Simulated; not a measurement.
**CO on Ca(100): change of the work function**

Wanted: Δφ(θ) for CO/Ca(100), starting from the hollow site.

Program: an electronic-structure code. Level of theory: plane-wave DFT, LDA, built-in PAW, in the first sound run; inputs show where later runs differ. Results are calculated unless marked as measured.

## (1) The structure

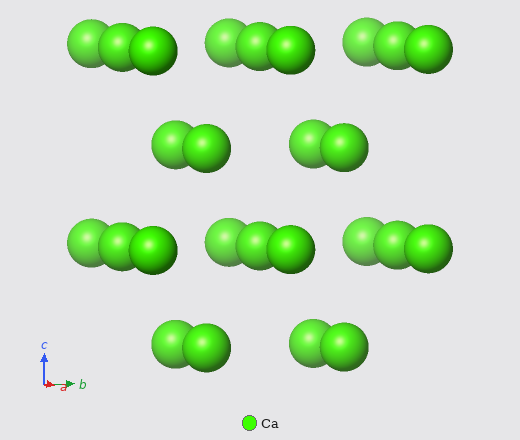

The starting structure, seen from the side, with the c axis up (calcium green). 2×2×1 cells are drawn. Some periodic images of atoms are drawn too.

The cell holds 4 atoms: 4 Ca. Cell: a = 3.946 Å, b = 3.946 Å, c = 26.370 Å, α = 90.0°, β = 90.0°, γ = 90.0°. Vacuum lies along c.

## (2) The clean slab

The bare slab comes first, as the zero from which every change is counted. The two lowest layers are held at bulk places and the upper ones relax. The dipole correction removes the false field that a one-sided slab makes across the periodic vacuum, so each face gets a flat vacuum level of its own.

File input.yaml:

```yaml
crystal:
  lattice:
    - [3.945655839, 0.0, 0.0]
    - [0.0, 3.945655839, 0.0]
    - [0.0, 0.0, 26.37]
  atoms:
    - { symbol: Ca, position: [0.5, 0.5, 0.3412969283] }
    - { symbol: Ca, position: [0.0, 0.0, 0.4470989761] }
    - { symbol: Ca, position: [0.5, 0.5, 0.5529010239] }
    - { symbol: Ca, position: [0.0, 0.0, 0.6587030717] }
kpoints:
  mp_grid: { grid: [8, 8, 1] }
hamiltonian:
  xc: lda
scf:
  occupations: { method: fermi_dirac, width: 0.1 }
  convergence: { dr2_threshold: 1.0e-08 }
efield:
  axis: 3
  dipole_correction: true
  ramp_position: 0.97
  ramp_width: 0.06
relax:
  f_tol: 0.02
  max_steps: 60
  constraints: [{ sites: [0, 1] }]
output:
  write_potential: true
  write_density: true
  volumetric_format: npy
```

Run with:

```bash
$ dft run input.yaml --threads 4 --pin off --max-ram 12288MiB --backend cpu --events-out ev --progress --plain --runs-dir out
```

Numbers of over 12 decimals in the logs are rounded to 6 here.

Output:

```text
Engine: dft, aarch64-unknown-linux-gnu
Pseudopotentials: kind: paw
Pseudopotential: Ca, paw, valence charge 10, recommended cutoff 420 eV (normal), Ca.paw
Functional definition: SPW92
  exchange = slater_x
  correlation = pw_c
Crystal: 4 atoms, lattice volume = 410.533 Å³
Basis set: ecut = 420 eV, 8073 PW (Γ)
Bands: 24, of which v1, the nominal top of the filled ones, is band 20 counted from 1 (19 counted from 0)
Symmetry: 8 space group operations
k-points: 15 of 64
Non-local potential: Ca, projectors of the file, l = 0: 3, l = 1: 2, l = 2: 2
PAW form: soft (Blöchl's): semilocal exchange-correlation on the pseudo side does not see the compensation charge
PAW frozen core: Ca, regenerated for the run's functional, and the local potential with it (the file was generated under x = pbe(κ = 0.804, μ = 0.219515), c = pbe(β = 0.066725))
PAW one-centre angular grid: Ca, 110 points (default); XC on 64 Gauss nodes
Initial density: superposition of atomic densities (neutral atoms: chi_scale 0, normalization atom), corrected by the library's trained network
Initial wavefunctions: pseudopotential atomic-orbital guess
Functional: x = slater, c = lda
SCF iter   1: F=—  HF=-7089.328647 eV  |F-HF|=—  |Δ(HF+E_count)|=         —  Δρ=2.71e-3  dr2=2.31e-1  ethr=1.77e-3  p=0.000 e·Å  D=9.96e-16 V/Å  ΔV_dip=-0.00 eV  dr2_dipole=3.97e-9  V_vac-E_F(+/−)=2.82/2.82 eV  ⟨swp⟩=12.6  Hψ=4869  notcnv=0
efield: sawtooth ramp at fractional position 0.9700 (set: `efield.ramp_position`, or a place that a band, a saddle search or an elastic batch's reference lends), width 0.0600; the density the first Hamiltonian is built on has a dipole p = 0.000 e·Å; the dipole correction subtracts the counter field D = 9.96e-16 V/Å, which shifts the + side's vacuum level by -0.00 eV against the − side's; the planar-averaged density in the ramp window peaks in size at 1.9e-5 e/Å³
automatic band count: the SCF goes on with 28 bands, as 24 were too few: the levels above may hold too much charge
preconditioner: auto → LDOS  [metal: Δε(μ)=0.051 eV  Ē_g=2.230 eV  σ=0.100 eV  W_gap=0.13  n_scr=42 (ndim 8)  ℏωp=5.2 eV  f_vac=0.496  D(μ)=5.56/eV (n_scr^D=12)  β→1.0]
SCF iter   2: F=—  HF=-7089.319301 eV  |F-HF|=—  |Δ(HF+E_count)|=   9.35e-3  Δρ=9.01e-4  dr2=6.83e-3  ethr=5.76e-4  p=-0.000 e·Å  D=-5.38e-5 V/Å  ΔV_dip=0.00 eV  dr2_dipole=6.66e-9  V_vac-E_F(+/−)=2.93/2.93 eV  ⟨swp⟩=2.3  Hψ=601  notcnv=0
SCF iter   3: F=—  HF=-7089.318565 eV  |F-HF|=—  |Δ(HF+E_count)|=   7.36e-4  Δρ=5.05e-4  dr2=2.54e-3  ethr=1.71e-5  p=0.000 e·Å  D=2.10e-5 V/Å  ΔV_dip=-0.00 eV  dr2_dipole=7.20e-7  V_vac-E_F(+/−)=2.89/2.89 eV  ⟨swp⟩=2.1  Hψ=733  notcnv=0
SCF iter   4: F=—  HF=-7089.318175 eV  |F-HF|=—  |Δ(HF+E_count)|=   3.91e-4  Δρ=1.12e-4  dr2=2.54e-4  ethr=6.35e-6  p=0.000 e·Å  D=1.67e-5 V/Å  ΔV_dip=-0.00 eV  dr2_dipole=5.15e-8  V_vac-E_F(+/−)=2.89/2.89 eV  ⟨swp⟩=2.0  Hψ=510  notcnv=0
SCF iter   5: F=—  HF=-7089.318162 eV  |F-HF|=—  |Δ(HF+E_count)|=   1.26e-5  Δρ=2.78e-5  dr2=2.14e-5  ethr=6.36e-7  p=0.000 e·Å  D=8.66e-6 V/Å  ΔV_dip=-0.00 eV  dr2_dipole=1.16e-8  V_vac-E_F(+/−)=2.89/2.89 eV  ⟨swp⟩=1.3  Hψ=429  notcnv=0
SCF iter   6: F=—  HF=-7089.318168 eV  |F-HF|=—  |Δ(HF+E_count)|=   5.65e-6  Δρ=7.28e-6  dr2=4.39e-7  ethr=5.36e-8  p=0.000 e·Å  D=3.10e-6 V/Å  ΔV_dip=-0.00 eV  dr2_dipole=2.26e-9  V_vac-E_F(+/−)=2.89/2.89 eV  ⟨swp⟩=2.0  Hψ=502  notcnv=0
SCF iter   7: F=—  HF=-7089.318319 eV  |F-HF|=—  |Δ(HF+E_count)|=   1.51e-4  Δρ=1.81e-6  dr2=2.43e-8  ethr=1.10e-9  p=0.000 e·Å  D=4.14e-7 V/Å  ΔV_dip=-0.00 eV  dr2_dipole=8.36e-11  V_vac-E_F(+/−)=2.89/2.89 eV  ⟨swp⟩=3.0  Hψ=866  notcnv=0
SCF iter   8: F=-7089.318319 eV  HF=-7089.318319 eV  |F-HF|=6.11e-9  |Δ(HF+E_count)|=   2.45e-9  Δρ=8.41e-7  dr2=7.18e-9  ethr=2.50e-11  p=-0.000 e·Å  D=-1.99e-7 V/Å  ΔV_dip=0.00 eV  dr2_dipole=2.00e-12  V_vac-E_F(+/−)=2.89/2.89 eV  ⟨swp⟩=9.2  Hψ=2511  notcnv=0
SCF 1 converged in 8 iterations: F = -7089.318319 eV  dr2 = 7.18e-9
  greatest PAW one-centre occupation: 0.996 electrons in one spin orbital (limit 2), on the Ca atom at site 0 (counted from 0), in its partial waves of l = 0
relax step   1: F+E_penalty+E_count = -7089.31831866 eV  Δ(F+E_penalty+E_count) = +0.000e0 eV  max|allowed force component| = 2.900e-1 eV/Å  Δτ_max = 0.0000 Å  (8 SCF iters, accepted)
Bands: 28, of which v1, the nominal top of the filled ones, is band 20 counted from 1 (19 counted from 0)
Initial density: handed on by an earlier stage of this run
Initial wavefunctions: those handed on with the density
iter 1 solved again at ethr=4.85e-4 eV; its pass at ethr=3.10e-3 eV (dr2=1.94e-1 eV) is discarded
SCF iter   1: F=—  HF=-7089.374832 eV  |F-HF|=—  |Δ(HF+E_count)|=         —  Δρ=1.86e-3  dr2=2.02e-1  ethr=4.85e-4  p=-0.000 e·Å  D=-2.01e-7 V/Å  ΔV_dip=0.00 eV  dr2_dipole=5.84e-3  V_vac-E_F(+/−)=2.92/2.92 eV  ⟨swp⟩=1.1  Hψ=2002  notcnv=0
efield: sawtooth ramp at fractional position 0.9700 (set: `efield.ramp_position`, or a place that a band, a saddle search or an elastic batch's reference lends), width 0.0600; the density the first Hamiltonian is built on has a dipole p = -0.000 e·Å; the dipole correction subtracts the counter field D = -2.01e-7 V/Å, which shifts the + side's vacuum level by +0.00 eV against the − side's; the planar-averaged density in the ramp window peaks in size at 4.3e-7 e/Å³
preconditioner: auto → LDOS  [metal: Δε(μ)=0.058 eV  Ē_g=2.282 eV  σ=0.100 eV  W_gap=0.14  n_scr=42 (ndim 8)  ℏωp=5.2 eV  f_vac=0.509  D(μ)=5.00/eV (n_scr^D=12)  β→1.0]
SCF iter   2: F=—  HF=-7089.363242 eV  |F-HF|=—  |Δ(HF+E_count)|=   1.16e-2  Δρ=8.41e-4  dr2=1.87e-2  ethr=4.85e-4  p=0.014 e·Å  D=6.18e-3 V/Å  ΔV_dip=-0.16 eV  dr2_dipole=3.00e-3  V_vac-E_F(+/−)=2.72/2.89 eV  ⟨swp⟩=2.1  Hψ=510  notcnv=0
SCF iter   3: F=—  HF=-7089.361098 eV  |F-HF|=—  |Δ(HF+E_count)|=   2.14e-3  Δρ=3.60e-4  dr2=1.77e-3  ethr=4.67e-5  p=0.004 e·Å  D=1.95e-3 V/Å  ΔV_dip=-0.05 eV  dr2_dipole=3.01e-5  V_vac-E_F(+/−)=2.84/2.89 eV  ⟨swp⟩=2.0  Hψ=563  notcnv=0
SCF iter   4: F=—  HF=-7089.360938 eV  |F-HF|=—  |Δ(HF+E_count)|=   1.60e-4  Δρ=1.35e-4  dr2=1.49e-4  ethr=4.44e-6  p=0.003 e·Å  D=1.28e-3 V/Å  ΔV_dip=-0.03 eV  dr2_dipole=1.99e-8  V_vac-E_F(+/−)=2.86/2.90 eV  ⟨swp⟩=2.0  Hψ=603  notcnv=0
SCF iter   5: F=—  HF=-7089.360916 eV  |F-HF|=—  |Δ(HF+E_count)|=   2.26e-5  Δρ=2.56e-5  dr2=1.09e-5  ethr=3.73e-7  p=0.002 e·Å  D=7.64e-4 V/Å  ΔV_dip=-0.02 eV  dr2_dipole=2.11e-6  V_vac-E_F(+/−)=2.88/2.90 eV  ⟨swp⟩=2.0  Hψ=675  notcnv=0
[...]
SCF iter   4: F=—  HF=-7089.387452 eV  |F-HF|=—  |Δ(HF+E_count)|=   2.77e-4  Δρ=1.10e-4  dr2=1.47e-4  ethr=9.56e-7  p=0.005 e·Å  D=2.13e-3 V/Å  ΔV_dip=-0.06 eV  dr2_dipole=1.33e-9  V_vac-E_F(+/−)=2.85/2.90 eV  ⟨swp⟩=2.0  Hψ=713  notcnv=0
SCF iter   5: F=—  HF=-7089.387440 eV  |F-HF|=—  |Δ(HF+E_count)|=   1.17e-5  Δρ=3.50e-5  dr2=1.79e-5  ethr=7.34e-8  p=0.004 e·Å  D=1.62e-3 V/Å  ΔV_dip=-0.04 eV  dr2_dipole=2.09e-6  V_vac-E_F(+/−)=2.86/2.90 eV  ⟨swp⟩=2.1  Hψ=743  notcnv=0
SCF iter   6: F=—  HF=-7089.387598 eV  |F-HF|=—  |Δ(HF+E_count)|=   1.58e-4  Δρ=1.14e-5  dr2=6.35e-7  ethr=8.93e-9  p=0.003 e·Å  D=1.49e-3 V/Å  ΔV_dip=-0.04 eV  dr2_dipole=1.04e-8  V_vac-E_F(+/−)=2.87/2.91 eV  ⟨swp⟩=2.3  Hψ=766  notcnv=0
SCF iter   7: F=—  HF=-7089.387598 eV  |F-HF|=—  |Δ(HF+E_count)|=   5.81e-8  Δρ=1.87e-6  dr2=2.86e-8  ethr=3.17e-10  p=0.003 e·Å  D=1.48e-3 V/Å  ΔV_dip=-0.04 eV  dr2_dipole=3.64e-9  V_vac-E_F(+/−)=2.87/2.91 eV  ⟨swp⟩=2.3  Hψ=758  notcnv=0
SCF iter   8: F=-7089.387598 eV  HF=-7089.387598 eV  |F-HF|=8.96e-9  |Δ(HF+E_count)|=   1.77e-8  Δρ=1.12e-6  dr2=9.58e-9  ethr=4.99e-12  p=0.003 e·Å  D=1.49e-3 V/Å  ΔV_dip=-0.04 eV  dr2_dipole=1.47e-9  V_vac-E_F(+/−)=2.87/2.91 eV  ⟨swp⟩=9.0  Hψ=2516  notcnv=0
SCF 3 converged in 8 iterations: F = -7089.387598 eV  dr2 = 9.58e-9
relax step   3: F+E_penalty+E_count = -7089.38759827 eV  Δ(F+E_penalty+E_count) = -2.653e-2 eV  max|allowed force component| = 6.960e-2 eV/Å  Δτ_max = 0.1919 Å  (8 SCF iters, accepted)
[...]
relax step   4: F+E_penalty+E_count = -7089.40050646 eV  Δ(F+E_penalty+E_count) = -1.291e-2 eV  max|allowed force component| = 3.697e-2 eV/Å  Δτ_max = 0.1979 Å  (8 SCF iters, accepted)
SCF iter   1: F=—  HF=-7089.401258 eV  |F-HF|=—  |Δ(HF+E_count)|=         —  Δρ=3.25e-4  dr2=4.28e-3  ethr=1.81e-4  p=0.004 e·Å  D=1.60e-3 V/Å  ΔV_dip=-0.04 eV  dr2_dipole=3.52e-4  V_vac-E_F(+/−)=2.88/2.92 eV  ⟨swp⟩=3.9  Hψ=990  notcnv=0
efield: sawtooth ramp at fractional position 0.9700 (set: `efield.ramp_position`, or a place that a band, a saddle search or an elastic batch's reference lends), width 0.0600; the density the first Hamiltonian is built on has a dipole p = 0.004 e·Å; the dipole correction subtracts the counter field D = 1.60e-3 V/Å, which shifts the + side's vacuum level by -0.04 eV against the − side's; the planar-averaged density in the ramp window peaks in size at 3.4e-7 e/Å³
preconditioner: auto → LDOS  [metal: Δε(μ)=0.061 eV  Ē_g=2.314 eV  σ=0.100 eV  W_gap=0.15  n_scr=42 (ndim 8)  ℏωp=5.2 eV  f_vac=0.524  D(μ)=4.83/eV (n_scr^D=12)  β→1.0]
SCF iter   2: F=—  HF=-7089.401057 eV  |F-HF|=—  |Δ(HF+E_count)|=   2.01e-4  Δρ=1.79e-4  dr2=2.33e-3  ethr=1.07e-5  p=0.006 e·Å  D=2.71e-3 V/Å  ΔV_dip=-0.07 eV  dr2_dipole=1.18e-3  V_vac-E_F(+/−)=2.85/2.92 eV  ⟨swp⟩=1.7  Hψ=557  notcnv=0
SCF iter   3: F=—  HF=-7089.400968 eV  |F-HF|=—  |Δ(HF+E_count)|=   8.91e-5  Δρ=5.84e-5  dr2=2.76e-4  ethr=5.84e-6  p=0.005 e·Å  D=2.01e-3 V/Å  ΔV_dip=-0.05 eV  dr2_dipole=1.03e-4  V_vac-E_F(+/−)=2.86/2.92 eV  ⟨swp⟩=1.0  Hψ=420  notcnv=0
SCF iter   4: F=—  HF=-7089.400968 eV  |F-HF|=—  |Δ(HF+E_count)|=   9.57e-8  Δρ=6.22e-5  dr2=6.47e-5  ethr=6.91e-7  p=0.004 e·Å  D=1.78e-3 V/Å  ΔV_dip=-0.05 eV  dr2_dipole=1.22e-5  V_vac-E_F(+/−)=2.87/2.91 eV  ⟨swp⟩=2.0  Hψ=465  notcnv=0
SCF iter   5: F=—  HF=-7089.400961 eV  |F-HF|=—  |Δ(HF+E_count)|=   7.10e-6  Δρ=1.85e-5  dr2=1.37e-5  ethr=1.62e-7  p=0.004 e·Å  D=1.75e-3 V/Å  ΔV_dip=-0.05 eV  dr2_dipole=4.47e-6  V_vac-E_F(+/−)=2.87/2.92 eV  ⟨swp⟩=2.0  Hψ=448  notcnv=0
SCF iter   6: F=—  HF=-7089.400961 eV  |F-HF|=—  |Δ(HF+E_count)|=   2.07e-7  Δρ=5.22e-6  dr2=4.01e-7  ethr=3.43e-8  p=0.004 e·Å  D=1.75e-3 V/Å  ΔV_dip=-0.05 eV  dr2_dipole=9.60e-8  V_vac-E_F(+/−)=2.87/2.92 eV  ⟨swp⟩=1.0  Hψ=420  notcnv=0
SCF iter   7: F=—  HF=-7089.401120 eV  |F-HF|=—  |Δ(HF+E_count)|=   1.59e-4  Δρ=9.35e-7  dr2=1.76e-8  ethr=1.00e-9  p=0.004 e·Å  D=1.75e-3 V/Å  ΔV_dip=-0.05 eV  dr2_dipole=5.00e-9  V_vac-E_F(+/−)=2.87/2.92 eV  ⟨swp⟩=2.1  Hψ=663  notcnv=0
SCF iter   8: F=-7089.401120 eV  HF=-7089.401120 eV  |F-HF|=2.43e-9  |Δ(HF+E_count)|=  3.90e-10  Δρ=2.27e-7  dr2=2.18e-9  ethr=2.50e-11  p=0.004 e·Å  D=1.75e-3 V/Å  ΔV_dip=-0.05 eV  dr2_dipole=7.22e-10  V_vac-E_F(+/−)=2.87/2.92 eV  ⟨swp⟩=8.4  Hψ=2406  notcnv=0
SCF 5 converged in 8 iterations: F = -7089.401120 eV  dr2 = 2.18e-9
relax step   5: F+E_penalty+E_count = -7089.40111969 eV  Δ(F+E_penalty+E_count) = -6.132e-4 eV  max|allowed force component| = 2.837e-3 eV/Å  Δτ_max = 0.0327 Å  (8 SCF iters, accepted)
NSCF: frozen V_eff on 15 k-points
the band table was solved once a step of the walk had ended and its energy, with any forces and stress, was formed, with the checks that follow a solve (2245 applications of the Hamiltonian). They found nothing against the state; the energy, forces and stress were not computed again (output.eigenvalues in the input reference)
WARN: The output density's exchange-correlation potential varies sharply where the density is thin. Do not read a vacuum level from v_tot or v_xc, or from such a field of the output density. On a cell that repeats whose density bears no net charge and no dipole along the vacuum's axis use v_es (v_loc + v_h of the components); under efield.dipole_correction with no amplitude use v_es + v_field, which holds any externa [...]
SCF converged after 8 iterations
Free energy (F): -7089.401120 eV
Harris-Foulkes:  -7089.401120 eV  (|F-HF|=2.43e-9)
Internal energy: -7089.237330 eV  (E = F + TS)
E sigma→0 (E₀):  -7089.319225 eV
Entropy (-TS):   -0.163790 eV (-40.948 meV/atom)
Fermi energy:    0.345440 eV
Dipole field:    D = 0.001772 V/Å  (p = 0.004020 e·Å, saw-weighted, corrected)
Work function:   Φ+ = 2.8691 eV   Φ− = 2.9159 eV
Levels:          The Fermi level and band energies are counted from a zero that moves with the ramp; work functions are not
--- Per-component energies (eV) ---
  E_band       = -884.571205
  E_kinetic    = 1098.971146
  E_local      = -18962.528264  (includes V_loc(G=0)·N_el)
  E_nonlocal   = 268.684390
  E_hartree    = 8821.995761
  E_xc         = -533.326743
  E_vxc        = -670.126670  (∫ρ·V_xc dr)
  E_paw        = -3264.591204  (= ΣΔE_a)
  E_vpaw       = -263.579031  (= ΣTr[D̂ρ^β])
  E_aug_tail   = -0.000020  (compensation charges beyond the density's cutoff)
  E_efield     = 0.000004  (sawtooth field / dipole correction)
  E_vefield    = 0.016053  (∫n·V_field dr)
  E_ewald      = 5480.424937
  E_core_change = 1.132663  (= ΣΔE_core)
  E_smearing   = -0.163790  (= −TS)
  E_closure    = -0.000000  (closes the sum)
  Σ components = -7089.401120   (vs F -7089.401120, Δ=0.00e0)
--- Forces (eV/Å), atoms counted from 1 ---
  atom   1  Ca     0.00000000     0.00000000     0.29847169
  atom   2  Ca    -0.00000000     0.00000000    -0.29455910
  atom   3  Ca    -0.00000000     0.00000000    -0.00105705
  atom   4  Ca     0.00000000     0.00000000    -0.00283709
  max |Σ_I F_I| component: 1.84e-5 eV/Å
--- Band table (eV; the first three rows and the last of 15) ---
  k-point 0: bands = [... 16 lower, -3.5149, -2.7763, -1.7118, -0.5827, 0.7529, 0.8298, 0.9079, 1.0777, ... 4 higher]
  k-point 1: bands = [... 16 lower, -3.3418, -2.6126, -1.5577, -0.4449, 0.7400, 0.8986, 0.9864, 1.0672, ... 4 higher]
  k-point 2: bands = [... 16 lower, -2.8410, -2.1449, -1.1302, -0.0711, 0.5072, 0.8818, 1.0563, 1.1997, ... 4 higher]
  k-point 14: bands = [... 16 lower, -0.0759, -0.0650, 0.3885, 0.4099, 0.8095, 0.8095, 0.8685, 0.8685, ... 4 higher]
--- Relaxed structure (5 steps of the walk, 5 accepted, 0 SCFs on fresh bases) ---
  F+E_penalty+E_count = -7089.40111969 eV   max|allowed force component| = 2.837e-3 eV/Å
  atoms:
    - { symbol: Ca, position: [0.5, 0.5, 0.3412969283] }
    - { symbol: Ca, position: [0.0, 0.0, 0.447099] }
    - { symbol: Ca, position: [0.5, 0.5, 0.541928] }
    - { symbol: Ca, position: [0, 0.0, 0.635331] }
```

The job ended after 16 s (4 threads of Arm Neoverse V2, shared host; peak memory 0.6 GiB; 63 s of CPU time).

Step by step:

```csv
step,energy less that of the first step (eV),largest force component (eV/Å)
1,0.0000,0.2900
2,-0.0428,0.2051
3,-0.0693,0.0696
4,-0.0822,0.0370
5,-0.0828,0.0028
```

Forces are held to the 8 operations that the run works with; a distortion that breaks them can't arise in this run.

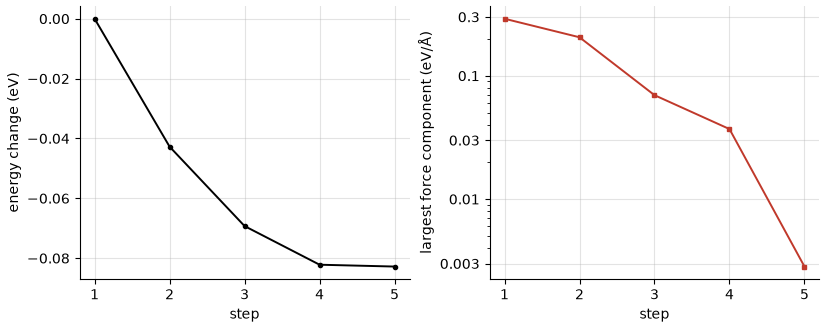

Energy and largest force along the relaxation.

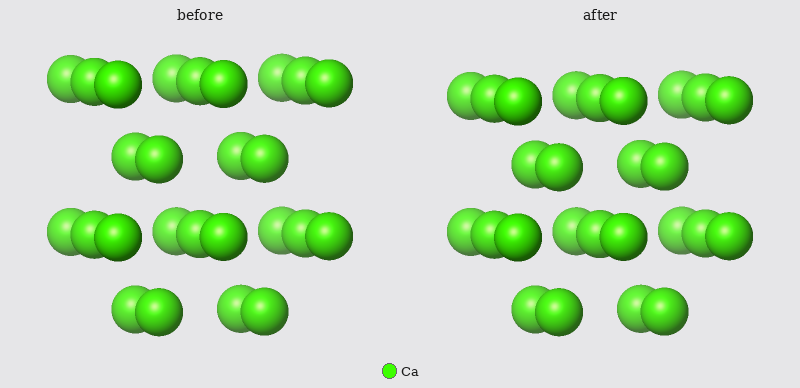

The structure before and after the relaxation, drawn at the same scale.

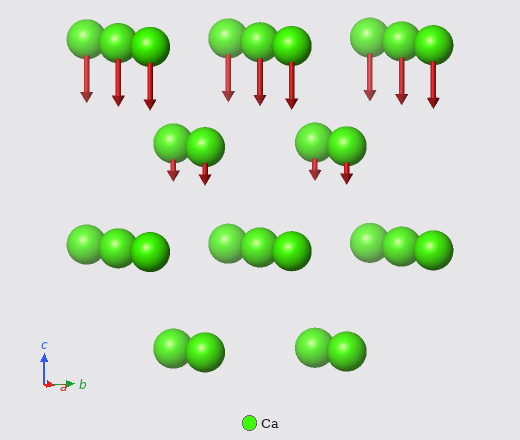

Displacements in the relaxation, exaggerated; the longest in the cell stands for 0.62 Å. 2×2×1 cells are drawn. Some periodic images of atoms are drawn too.

The atoms that moved most (Å):

```csv
atom,dx,dy,dz,length
Ca4,0.000,0.000,-0.616,0.616
Ca3,0.000,0.000,-0.289,0.289
```

The relaxed structure:

```xyz
4
Lattice="3.9457 0.0000 0.0000 0.0000 3.9457 0.0000 0.0000 0.0000 26.3700" Properties=species:S:1:pos:R:3
Ca    1.9728    1.9728    9.0000
Ca    0.0000    0.0000   11.7900
Ca    1.9728    1.9728   14.2906
Ca    0.0000    0.0000   16.7537
```

Numbers from this step:

| Item | Value |
| --- | --- |
| energy at zero smearing | -7089.3192 eV |
| work function, upper face | 2.869 eV |
| work function, lower face | 2.916 eV |
| dipole along the normal | 0.004020 e·Å |
| step between the vacuum levels | -0.04672 eV |

Running mean over 2.79 Å of the planar mean; the ramp of the sawtooth is left out. Electron's electrostatic potential energy less the Fermi level against z:

```csv
z (Å),electron's electrostatic potential energy less the Fermi level (eV)
4,2.91
6,2.68
8,-1.70
10,-2.70
12,-2.79
14,-2.85
16,-3.51
18,-0.858
20,2.72
22,2.87
```

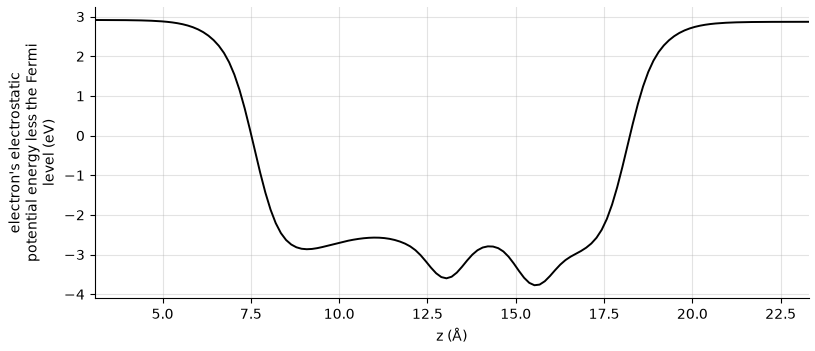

Electron's electrostatic potential energy less the Fermi level against z.

The relaxation took 5 steps and lowered the energy by 0.083 eV; the largest force on the free atoms ends at 0.0028 eV/Å.

The work function of the upper face is 2.87 eV.

(Part 1 of 6 ends here.)

[Logs are printed without paths, hosts, clocks, repeated set-up lines and the standing remarks that a program may print on its own settings, such as how far it seeks lower states.]

[Hosts, paths, dates, database ids (printed as entryN), source tags and the programs' standing remarks are cut or masked in the printed files.]

[Maps of the electrostatic potential energy from the program leave out the sawtooth potential of an applied field or a dipole correction, so their vacuum need not be flat; planar profiles and work functions include it.]
